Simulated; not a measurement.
# Ca2Si (model cell, started as cuprite): phonon inputs changed

Wanted: the effect of changed and faulty phonon settings on Ca2Si (model cell, started as cuprite).

Calculated with an electronic-structure code; DFT PBEsol, scalar-relativistic, plane waves, PAW.

The structure was built from a prototype and need not be the compound's stable phase.

### Step 1. The structure

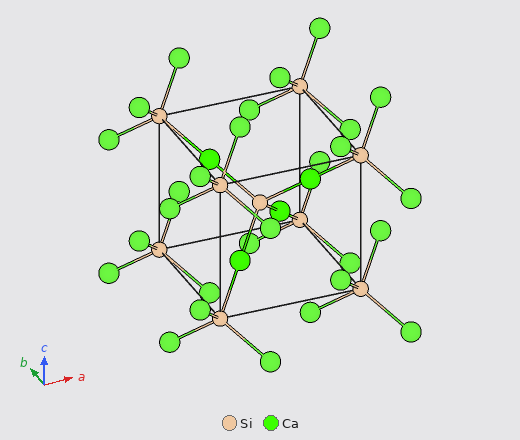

Start, viewed from a free direction; silicon light orange, calcium green. Some periodic images of atoms are drawn too.

### Step 2. Linear response at the zone centre

The cell comes from relaxations at this level that are not shown. The zone centre is the only wavevector solved here; it holds the modes that light can see, as far as symmetry allows. No field response is asked, since the mesh shows no gap.

input.yaml

```yaml
crystal:
  lattice:
    - [6.3617785281, 0.0, 0.0]
    - [0.0, 6.3617785281, 0.0]
    - [0.0, 0.0, 6.3617785281]
  atoms:
    - { symbol: Si, position: [0.0, 0.0, 0.0] }
    - { symbol: Si, position: [0.5, 0.5, 0.5] }
    - { symbol: Ca, position: [0.25, 0.25, 0.25] }
    - { symbol: Ca, position: [0.75, 0.75, 0.25] }
    - { symbol: Ca, position: [0.75, 0.25, 0.75] }
    - { symbol: Ca, position: [0.25, 0.75, 0.75] }
kpoints:
  mp_grid: { grid: [6, 6, 6] }
hamiltonian:
  xc: pbesol
scf:
  occupations: { method: methfessel_paxton, width: 0.15 }
output:
  eigenvalues: true
phonons:
  method: dfpt
```

Command:

```console
$ dft run input.yaml --threads 8 --pin off --max-ram 14336MiB --backend cpu --events-out ev --progress --plain --runs-dir out
```

Numbers of over 12 decimals in the logs are rounded to 6 here.

Log:

```text
Engine: dft, aarch64-unknown-linux-gnu
Pseudopotentials: kind: paw
Pseudopotential: Si, paw, valence charge 4, recommended cutoff 420 eV (normal), Si.paw
Pseudopotential: Ca, paw, valence charge 10, recommended cutoff 420 eV (normal), Ca.paw
Functional definition: PBEsol
  exchange = pbesol_x
  correlation = pbesol_c
Crystal: 6 atoms, lattice volume = 257.475 Å³
Basis set: ecut = 420 eV, 5041 PW (Γ), exchange–correlation on 96×96×96 points (8 copies of the dense FFT grid, shifted against one another)
Bands: 30, of which v1, the nominal top of the filled ones, is band 24 counted from 1 (23 counted from 0)
Symmetry: 48 space group operations
k-points: 68 of 216 (irreducible under 2 space group operations, time reversal used)
Non-local potential: Si, projectors of the file, l = 0: 2, l = 1: 2, l = 2: 2
Non-local potential: Ca, projectors of the file, l = 0: 3, l = 1: 2, l = 2: 2
PAW form: soft (Blöchl's): semilocal exchange-correlation on the pseudo side does not see the compensation charge
PAW frozen core: Si, regenerated for the run's functional, and the local potential with it (the file was generated under x = pbe(κ = 0.804, μ = 0.219515), c = pbe(β = 0.066725))
PAW frozen core: Ca, regenerated for the run's functional, and the local potential with it (the file was generated under x = pbe(κ = 0.804, μ = 0.219515), c = pbe(β = 0.066725))
PAW one-centre angular grid: Si, 110 points (default); XC on 64 Gauss nodes
PAW one-centre angular grid: Ca, 110 points (default); XC on 64 Gauss nodes
Initial density: superposition of atomic densities (neutral atoms: chi_scale 0, normalization atom), corrected by the library's trained network
Initial wavefunctions: pseudopotential atomic-orbital guess
Functional: x = pbesol(κ = 0.804, μ = 0.123457), c = pbesol(β = 0.046)
SCF iter   1: F=—  HF=-8416.162168 eV  |F-HF|=—  |Δ(HF+E_count)|=         —  Δρ=2.29e-3  dr2=8.62e-3  ethr=1.77e-3  ⟨swp⟩=10.5  Hψ=10877  notcnv=0
preconditioner: auto → Kerker (q_TF=auto, 2.062 Å⁻¹)  [metal: Δε(μ)=0.037 eV  Ē_g=3.588 eV  σ=0.150 eV  W_gap=0.21  n_scr=32 (ndim 8)  ℏωp=9.3 eV  f_vac=0.000  D(μ)=2.81/eV (n_scr^D=18)]
SCF iter   2: F=—  HF=-8416.163354 eV  |F-HF|=—  |Δ(HF+E_count)|=   1.19e-3  S|Δr|=    0.00e0  Δρ=1.16e-3  dr2=2.15e-3  ethr=1.80e-5  ⟨swp⟩=3.0  Hψ=4547  notcnv=0
SCF iter   3: F=—  HF=-8416.164439 eV  |F-HF|=—  |Δ(HF+E_count)|=   1.09e-3  S|Δr|=    0.00e0  Δρ=2.66e-4  dr2=2.06e-4  ethr=4.47e-6  ⟨swp⟩=2.1  Hψ=3680  notcnv=0
SCF iter   4: F=—  HF=-8416.164615 eV  |F-HF|=—  |Δ(HF+E_count)|=   1.76e-4  S|Δr|=    0.00e0  Δρ=7.74e-5  dr2=4.14e-5  ethr=4.28e-7  ⟨swp⟩=2.0  Hψ=2438  notcnv=0
SCF iter   5: F=—  HF=-8416.164619 eV  |F-HF|=—  |Δ(HF+E_count)|=   3.48e-6  S|Δr|=    0.00e0  Δρ=3.18e-5  dr2=6.51e-6  ethr=8.63e-8  ⟨swp⟩=2.1  Hψ=2282  notcnv=0
SCF iter   6: F=—  HF=-8416.164613 eV  |F-HF|=—  |Δ(HF+E_count)|=   5.09e-6  S|Δr|=    0.00e0  Δρ=9.02e-6  dr2=4.17e-7  ethr=1.36e-8  ⟨swp⟩=2.0  Hψ=2343  notcnv=0
SCF iter   7: F=—  HF=-8416.164541 eV  |F-HF|=—  |Δ(HF+E_count)|=   7.24e-5  S|Δr|=    0.00e0  Δρ=1.52e-6  dr2=8.83e-9  ethr=8.69e-10  ⟨swp⟩=2.0  Hψ=2553  notcnv=0
SCF iter   8: F=—  HF=-8416.164541 eV  |F-HF|=—  |Δ(HF+E_count)|=   1.48e-9  S|Δr|=    0.00e0  Δρ=2.54e-7  dr2=2.63e-10  ethr=1.84e-11  ⟨swp⟩=2.9  Hψ=3810  notcnv=0
SCF iter   9: F=—  HF=-8416.164541 eV  |F-HF|=—  |Δ(HF+E_count)|=  1.64e-11  S|Δr|=    0.00e0  Δρ=9.82e-8  dr2=6.29e-11  ethr=1.00e-12  ⟨swp⟩=1.4  Hψ=2487  notcnv=0
SCF iter  10: F=-8416.164541 eV  HF=-8416.164541 eV  |F-HF|=1.82e-12  |Δ(HF+E_count)|=  9.09e-12  S|Δr|=    0.00e0  Δρ=2.16e-8  dr2=2.35e-12  ethr=1.00e-12  ⟨swp⟩=7.4  Hψ=10225  notcnv=0
SCF 1 converged in 10 iterations: F = -8416.164541 eV  dr2 = 2.35e-12
  greatest PAW one-centre occupation: 0.996 electrons in one spin orbital (limit 2), on the Ca atom at site 4 (counted from 0), in its partial waves of l = 0
DFPT response loops at Γ: preconditioner auto → Kerker (q_TF=auto, 2.062 Å⁻¹) (partly filled bands, converged f_vac=0.000); β = 1.00, the filter's whole step (`scf.mixing.beta` (0.50) is not read by the response loops under this deck's `scf.mixing.preconditioner`; to damp them name `kerker` or `kerker_dos`, under which they read `scf.mixing.beta`, and type it under 1.00, their step now; both keys bind the ground state too); Broyden in place of MSR1
SCF converged after 10 iterations
Stability not checked: this state was not tested for a lower state beside it, because cold or Methfessel-Paxton smearing, or corrected tetrahedra, fill the levels in a way that the test cannot read (fill_not_monotonic; see scf.lower_state_search)
Free energy (F): -8416.164541 eV
Harris-Foulkes:  -8416.164541 eV  (|F-HF|=1.82e-12)
Internal energy: -8416.164893 eV  (E = F + TS)
E sigma→0 (E₀):  -8416.164629 eV
Entropy (-TS):   0.000352 eV (0.059 meV/atom)
Fermi energy:    3.439542 eV
--- Per-component energies (eV) ---
  E_band       = -755.788030
  E_kinetic    = 1180.914679
  E_local      = -3914.801198  (includes V_loc(G=0)·N_el)
  E_nonlocal   = 312.194511
  E_hartree    = 1347.258068
  E_xc         = -645.346047
  E_vxc        = -765.016907  (∫ρ·V_xc dr)
  E_paw        = -4344.382337  (= ΣΔE_a)
  E_vpaw       = -263.595265  (= ΣTr[D̂ρ^β])
  E_aug_tail   = -0.000009  (compensation charges beyond the density's cutoff)
  E_ewald      = -2352.540859
  E_core_change = 0.538299  (= ΣΔE_core)
  E_smearing   = 0.000352  (= −TS)
  E_closure    = 0.000000  (closes the sum)
  Σ components = -8416.164541   (vs F -8416.164541, Δ=0.00e0)
--- Band table (eV; the first three rows and the last of 68) ---
  k-point 0: bands = [... 20 lower, 1.6912, 2.2332, 3.6497, 3.6497, 3.6497, 4.0857, 4.0857, 4.4094, ... 2 higher]
  k-point 1: bands = [... 20 lower, 1.7801, 2.1566, 3.4089, 3.4089, 3.5772, 4.1000, 4.1173, 4.3792, ... 2 higher]
  k-point 2: bands = [... 20 lower, 2.0364, 2.0364, 2.9346, 2.9346, 3.6145, 4.0441, 4.1438, 4.3037, ... 2 higher]
  k-point 67: bands = [... 20 lower, 1.6227, 2.2407, 2.2407, 2.2407, 4.2076, 4.2076, 4.2076, 5.2986, ... 2 higher]
--- Phonons (Γ-DFPT): 2 representative perturbations + reference, on 68 of 216 k-points (Σ response iterations 6) ---
  k mesh reduced under 2 symmetry operations, with k and −k counted as one. Each operation leaves every solved perturbation unchanged. A smaller set is not used because it would not reduce the number of displacements times k-points to solve
  ASR residual: 2.239e-5 → 0.000e0 eV/Å²; symmetrization residual: 5.889e-6 eV/Å²
  ASR residual per site (eV/Å²): 2.24e-5 2.24e-5 8.44e-6 8.44e-6 8.44e-6 8.44e-6
  Γ frequencies (cm⁻¹): -126.28 -126.28 -126.28 0.00 0.00 0.00 48.09 48.09 48.09 83.46 83.46 228.62 228.62 228.62 235.19 317.92 317.92 317.92
  non-analytic LO–TO correction: not included (Born effective charges unavailable; polar crystals: no LO–TO splitting at Γ)
```

Elapsed: 25 s, on 8 threads of Arm Neoverse V2, shared host; peak memory 2.2 GiB.

The column dr2 measures how far the density is from self-consistency, as an energy; F and HF (Harris–Foulkes) agree once it is small.

Numbers from this step:

- volume per atom: 42.91 Å³
- gap on the k-mesh: 0 eV
- sum-rule residual before enforcement: 2.24e-5 eV/Å²
- point group: m-3m
- highest optical mode at the zone centre (no LO-TO term): 317.9 cm⁻¹
- lowest optical zone-centre mode: -126.3 cm⁻¹

Patterns of degenerate modes are one choice out of their space. Modes at Γ, with each element's share of the kinetic energy (negative means imaginary):

| mode | frequency (cm⁻¹) | symmetry | Si % | Ca % |
| --- | --- | --- | --- | --- |
| 1 | -126.3 | T1u | 31 | 69 |
| 2 | -126.3 | T1u | 31 | 69 |
| 3 | -126.3 | T1u | 31 | 69 |
| 4 | 0.0 | acoustic | 26 | 74 |
| 5 | 0.0 | acoustic | 26 | 74 |
| 6 | 0.0 | acoustic | 26 | 74 |
| 7 | 48.1 | T2u | 0 | 100 |
| 8 | 48.1 | T2u | 0 | 100 |
| 9 | 48.1 | T2u | 0 | 100 |
| 10 | 83.5 | Eu | 0 | 100 |
| 11 | 83.5 | Eu | 0 | 100 |
| 12 | 228.6 | T2g | 100 | 0 |
| 13 | 228.6 | T2g | 100 | 0 |
| 14 | 228.6 | T2g | 100 | 0 |
| 15 | 235.2 | A2u | 0 | 100 |
| 16 | 317.9 | T1u | 43 | 57 |
| 17 | 317.9 | T1u | 43 | 57 |
| 18 | 317.9 | T1u | 43 | 57 |

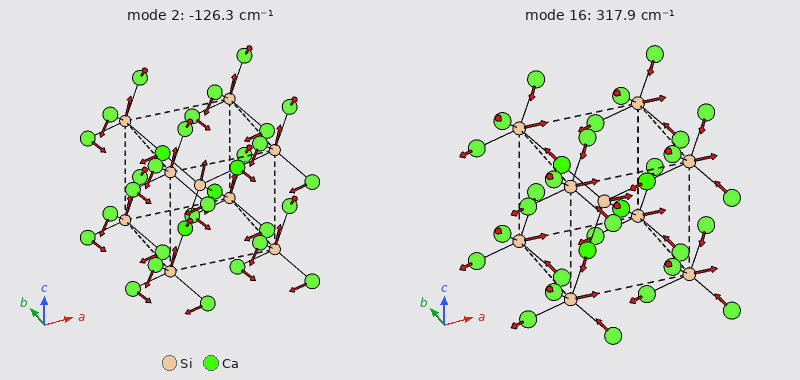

Displacement patterns of modes 2 and 16 at Γ; arrows are exaggerated. Some periodic images of atoms are drawn too.

Before it was imposed, the acoustic sum rule was missed by 2.2e-5 eV/Å². Small misses are needed for a sound result but don't prove that mesh and cutoff are converged. The lowest optical mode is imaginary, 126.3i cm⁻¹, so the energy falls along it.

### Step 3. Test: Fermi-Dirac smearing 1 eV

The change under test: Fermi-Dirac smearing 1 eV. Smearing changes how the states near the Fermi level or the gap screen a displacement. Against the base run the input also has a 1×1×1 q mesh and a cap on SCF iterations.

input.yaml, the sections that differ from step 2:

```yaml
scf:
  occupations: { method: fermi_dirac, width: 1.0 }
  max_iter: 50
phonons:
  method: dfpt
  qmesh: [1, 1, 1]
  temperatures: { t_max: 1000, t_step: 50 }
  qpath:
    path:
      - [[0.0, 0.0, 0.0], [0.0, 0.5, 0.0], [0.5, 0.5, 0.0], [0.0, 0.0, 0.0], [0.5, 0.5, 0.5], [0.0, 0.5, 0.0]]
      - [[0.5, 0.5, 0.5], [0.5, 0.5, 0.0]]
    npoints: 10
# crystal, kpoints, hamiltonian, output: as in step 2
```

Log:

```text
band count auto-derived: 63 (N_el = 48.0; filled up to band 24; 30 by the electrons, moments and atoms)
[... 7 set-up lines as in the run before ...]
Crystal: 6 atoms, lattice volume = 257.475 Å³
Basis set: ecut = 420 eV, 5041 PW (Γ), exchange–correlation on 96×96×96 points (8 copies of the dense FFT grid, shifted against one another)
Bands: 63, of which v1, the nominal top of the filled ones, is band 24 counted from 1 (23 counted from 0)
[... 1 set-up line as in the run before ...]
k-points: 68 of 216 (irreducible under 2 space group operations, time reversal used)
[... 10 set-up lines as in the run before ...]
SCF iter   1: F=—  HF=-8424.918105 eV  |F-HF|=—  |Δ(HF+E_count)|=         —  Δρ=1.73e-2  dr2=2.84e0  ethr=1.77e-3  ⟨swp⟩=11.6  Hψ=70527  notcnv=0
automatic band count: the SCF goes on with 102 bands, as 63 were too few: they end inside the smearing window of the response
preconditioner: auto → Kerker (q_TF=auto, 2.062 Å⁻¹)  [metal: Δε(μ)=0.109 eV  Ē_g=12.277 eV  σ=1.000 eV  W_gap=0.03  n_scr=32 (ndim 8)  ℏωp=9.3 eV  f_vac=0.000  D(μ)=5.40/eV (n_scr^D=26)]
SCF iter   2: F=—  HF=-8424.338041 eV  |F-HF|=—  |Δ(HF+E_count)|=   5.80e-1  Δρ=8.19e-3  dr2=6.10e-1  ethr=1.77e-3  ⟨swp⟩=1.0  Hψ=8024  notcnv=0
SCF iter   3: F=—  HF=-8424.200534 eV  |F-HF|=—  |Δ(HF+E_count)|=   1.38e-1  Δρ=2.75e-3  dr2=5.01e-2  ethr=1.27e-3  ⟨swp⟩=1.0  Hψ=6936  notcnv=0
SCF iter   4: F=—  HF=-8424.195278 eV  |F-HF|=—  |Δ(HF+E_count)|=   5.26e-3  Δρ=8.54e-4  dr2=4.02e-3  ethr=1.04e-4  ⟨swp⟩=1.0  Hψ=6984  notcnv=0
SCF iter   5: F=—  HF=-8424.195830 eV  |F-HF|=—  |Δ(HF+E_count)|=   5.53e-4  Δρ=2.22e-4  dr2=2.17e-4  ethr=8.38e-6  ⟨swp⟩=1.0  Hψ=6936  notcnv=0
SCF iter   6: F=—  HF=-8424.195911 eV  |F-HF|=—  |Δ(HF+E_count)|=   8.06e-5  Δρ=5.71e-5  dr2=1.48e-5  ethr=4.52e-7  ⟨swp⟩=1.3  Hψ=7360  notcnv=0
SCF iter   7: F=—  HF=-8424.195927 eV  |F-HF|=—  |Δ(HF+E_count)|=   1.61e-5  Δρ=1.20e-5  dr2=6.49e-7  ethr=3.07e-8  ⟨swp⟩=1.9  Hψ=9216  notcnv=0
SCF iter   8: F=—  HF=-8424.195851 eV  |F-HF|=—  |Δ(HF+E_count)|=   7.62e-5  Δρ=2.10e-6  dr2=1.68e-8  ethr=1.35e-9  ⟨swp⟩=2.6  Hψ=8702  notcnv=0
SCF iter   9: F=—  HF=-8424.195851 eV  |F-HF|=—  |Δ(HF+E_count)|=   6.99e-9  Δρ=4.30e-7  dr2=6.83e-10  ethr=3.51e-11  ⟨swp⟩=2.5  Hψ=8678  notcnv=0
SCF iter  10: F=—  HF=-8424.195851 eV  |F-HF|=—  |Δ(HF+E_count)|=  4.64e-10  Δρ=8.49e-8  dr2=3.90e-11  ethr=1.42e-12  ⟨swp⟩=2.8  Hψ=9230  notcnv=0
SCF iter  11: F=-8424.195851 eV  HF=-8424.195851 eV  |F-HF|=1.82e-12  |Δ(HF+E_count)|=  1.27e-11  Δρ=2.10e-8  dr2=1.66e-12  ethr=1.00e-12  ⟨swp⟩=7.2  Hψ=21160  notcnv=0
SCF 1 converged in 11 iterations: F = -8424.195851 eV  dr2 = 1.66e-12
[...]
DFPT response loops at Γ: preconditioner auto → Kerker (q_TF=auto, 2.062 Å⁻¹) (partly filled bands, converged f_vac=0.000); β = 1.00, the filter's whole step (`scf.mixing.beta` (0.50) is not read by the response loops under this deck's `scf.mixing.preconditioner`; to damp them name `kerker` or `kerker_dos`, under which they read `scf.mixing.beta`, and type it under 1.00, their step now; both keys bind the ground state too); Broyden in place of MSR1
```

The job ended after 60 s (8 threads; peak memory 3.5 GiB).

The run was cut off at the time limit after its SCF cycle had converged; no result of it is taken.

The program's message: “Warning: RAYON”

The fault put into the input: a smearing of electronvolts.

### Step 4. Test: a typed displacement of 0.002 Å

The change under test: a typed displacement of 0.002 Å. A short step drowns in force noise and a long one picks up anharmonic terms. Against the base run the input also has finite displacements, to which this key belongs, in place of linear response, in the unit cell.

input.yaml, the sections that differ from step 3:

```yaml
scf:
  occupations: { method: methfessel_paxton, width: 0.15 }
phonons:
  method: fd
  supercell: [1, 1, 1]
  amplitude: 0.002
# crystal, kpoints, hamiltonian, output: as in step 3
```

Log:

```text
[...]
Crystal: 6 atoms, lattice volume = 257.475 Å³
Basis set: ecut = 420 eV, 5041 PW (Γ), exchange–correlation on 90×90×90 points (8 copies of the dense FFT grid, shifted against one another)
Bands: 30, of which v1, the nominal top of the filled ones, is band 24 counted from 1 (23 counted from 0)
[... 1 set-up line as in the run before ...]
k-points: 20 of 216
[...]
SCF iter   1: F=—  HF=-8416.162215 eV  |F-HF|=—  |Δ(HF+E_count)|=         —  Δρ=2.29e-3  dr2=8.61e-3  ethr=1.77e-3  ⟨swp⟩=10.5  Hψ=3207  notcnv=0
[...]
SCF iter  10: F=-8416.164541 eV  HF=-8416.164541 eV  |F-HF|=1.82e-12  |Δ(HF+E_count)|=  1.82e-12  S|Δr|=    0.00e0  Δρ=2.49e-8  dr2=2.45e-12  ethr=1.00e-12  ⟨swp⟩=4.0  Hψ=1782  notcnv=0
SCF 1 converged in 10 iterations: F = -8416.164541 eV  dr2 = 2.45e-12
[...]
Symmetry: 4 space group operations
k-points: 52 of 216 (time reversal used)
[...]
iter 1 solved again at ethr=1.87e-8 eV; its pass at ethr=3.10e-3 eV (dr2=8.99e-6 eV) is discarded
[...]
SCF iter   8: F=-8416.164532 eV  HF=-8416.164532 eV  |F-HF|=0.00e0  |Δ(HF+E_count)|=    0.00e0  S|Δr|=    0.00e0  Δρ=1.96e-8  dr2=2.73e-12  ethr=1.00e-12  ⟨swp⟩=6.0  Hψ=6282  notcnv=0
SCF 2 converged in 8 iterations: F = -8416.164532 eV  dr2 = 2.73e-12
Symmetry: 2 space group operations
k-points: 68 of 216 (time reversal used)
[...]
SCF iter   7: F=-8416.164541 eV  HF=-8416.164541 eV  |F-HF|=1.82e-12  |Δ(HF+E_count)|=  7.28e-12  S|Δr|=    0.00e0  Δρ=1.58e-8  dr2=9.53e-13  ethr=1.00e-12  ⟨swp⟩=5.9  Hψ=8060  notcnv=0
SCF 3 converged in 7 iterations: F = -8416.164541 eV  dr2 = 9.53e-13
[...]
Symmetry: 6 space group operations
k-points: 32 of 216 (time reversal used)
[...]
SCF iter   8: F=-8416.164525 eV  HF=-8416.164525 eV  |F-HF|=0.00e0  |Δ(HF+E_count)|=    0.00e0  S|Δr|=    0.00e0  Δρ=6.29e-9  dr2=3.48e-13  ethr=1.00e-12  ⟨swp⟩=5.0  Hψ=3487  notcnv=0
SCF 4 converged in 8 iterations: F = -8416.164525 eV  dr2 = 3.48e-13
[...]
SCF iter   5: F=-8416.164525 eV  HF=-8416.164525 eV  |F-HF|=0.00e0  |Δ(HF+E_count)|=    0.00e0  S|Δr|=    0.00e0  Δρ=1.28e-8  dr2=8.53e-13  ethr=1.00e-12  ⟨swp⟩=5.9  Hψ=3585  notcnv=0
SCF 5 converged in 5 iterations: F = -8416.164525 eV  dr2 = 8.53e-13
SCF converged after 10 iterations
[...]
Free energy (F): -8416.164541 eV
[...]
Internal energy: -8416.164893 eV  (E = F + TS)
E sigma→0 (E₀):  -8416.164629 eV
Entropy (-TS):   0.000352 eV (0.059 meV/atom)
Fermi energy:    3.439541 eV
[...]
--- Band table (eV; the first three rows and the last of 20) ---
  k-point 0: bands = [... 20 lower, 1.6912, 2.2332, 3.6497, 3.6497, 3.6497, 4.0857, 4.0857, 4.4094, ... 2 higher]
  k-point 1: bands = [... 20 lower, 1.7801, 2.1566, 3.4089, 3.4089, 3.5772, 4.1000, 4.1173, 4.3792, ... 2 higher]
  k-point 2: bands = [... 20 lower, 2.0364, 2.0364, 2.9346, 2.9346, 3.6145, 4.0441, 4.1438, 4.3037, ... 2 higher]
  k-point 19: bands = [... 20 lower, 1.6227, 2.2407, 2.2407, 2.2407, 4.2076, 4.2076, 4.2076, 5.2986, ... 2 higher]
--- Phonons: 4 displaced members + reference (amplitude 0.002 Å, Σ member SCF iterations 28) ---
  symmetry images taken by strict's conditions (phonons.symmetry_images: auto; settled by no image being taken that strict refuses)
  ASR residual: 2.311e-4 → 0.000e0 eV/Å²; symmetrization residual: 7.909e-5 eV/Å²
  largest component of a force at the reference: 2.3e-18 eV/Å
  ASR residual per site (eV/Å²): 7.60e-5 7.60e-5 2.31e-4 2.31e-4 2.31e-4 2.31e-4
[...]
density of states and harmonic sums: on the 10×10×10 q-mesh, interpolated from the force constants of a 1×1×1 supercell (no non-analytic term)
  largest difference from the sums on the solved wave vectors: F 1.95e-1 eV, S 2.21e-4 and C_V 5.70e-5 eV/K
  zero-point energy: 0.130738 eV/cell   skipped modes (ω ≤ 0): 325, of them read as no rigid motion or as one in doubt: 322 (5.689e0 modes/cell left out, lowest -126.29 cm⁻¹)   left out of the sums: 3.16e-1 of the cell's modes: C_V's classical limit lies that fraction below 3 k_B per atom; for a crystal, a wire or a layer, F and S can be off by more, and a phonons.interpolated_qmesh denser along its periods is the remedy for the sampling
```

It took 15 s on 8 threads; peak memory 0.89 GiB; 1.8 min of CPU time.

This step gave:

- sum-rule residual before enforcement: 2.31e-4 eV/Å²

Patterns of degenerate modes are one choice out of their space. The modes at Γ (shares of kinetic energy by element, %) (negative means imaginary):

```
mode  frequency (cm⁻¹)  symmetry  Si %  Ca %
   1            -126.3       T1u    31    69
   2            -126.3       T1u    31    69
   3            -126.3       T1u    31    69
   4               0.0  acoustic    26    74
   5               0.0  acoustic    26    74
   6               0.0  acoustic    26    74
   7              48.1       T2u     0   100
   8              48.1       T2u     0   100
   9              48.1       T2u     0   100
  10              83.4        Eu     0   100
  11              83.4        Eu     0   100
  12             228.6       T2g   100     0
  13             228.6       T2g   100     0
  14             228.6       T2g   100     0
  15             235.2       A2u     0   100
  16             317.9       T1u    43    57
  17             317.9       T1u    43    57
  18             317.9       T1u    43    57
```

With finite displacements and a typed displacement of 0.002 Å in place of linear response, the modes at Γ move by less than 0.1 cm⁻¹.

### Step 5. Outcome

| Item | Value |
| --- | --- |
| highest optical mode at the zone centre (no LO-TO term), base | 318 cm⁻¹ |
| lowest optical zone-centre mode, base | -126 cm⁻¹ |
| highest optical mode at the zone centre (no LO-TO term), a typed displacement of 0.002 Å | 318 cm⁻¹ |
| lowest optical zone-centre mode, a typed displacement of 0.002 Å | -126 cm⁻¹ |

In words: With Fermi-Dirac smearing 1 eV the run was stopped at its time limit after 60 s, which says nothing on the setting. With finite displacements and a typed displacement of 0.002 Å in place of linear response, the modes at Γ move by less than 0.1 cm⁻¹. The base run itself has imaginary modes: it ran to its end, but the structure is not a minimum. With no gap, or one that is small against the smearing, the frequencies hang on the k mesh and the smearing, most of all near Kohn anomalies. The starting cell was built on a prototype and not taken from a measurement, so the phase need not exist. These are harmonic frequencies at zero temperature: anharmonic shifts, linewidths and thermal expansion are left out.

[Logs are printed without paths, hosts, clocks, repeated set-up lines and the standing remarks that a program may print on its own settings, such as how far it seeks lower states.]

[Hosts, paths, dates, database ids (printed as entryN), source tags and the programs' standing remarks are cut or masked in the printed files.]
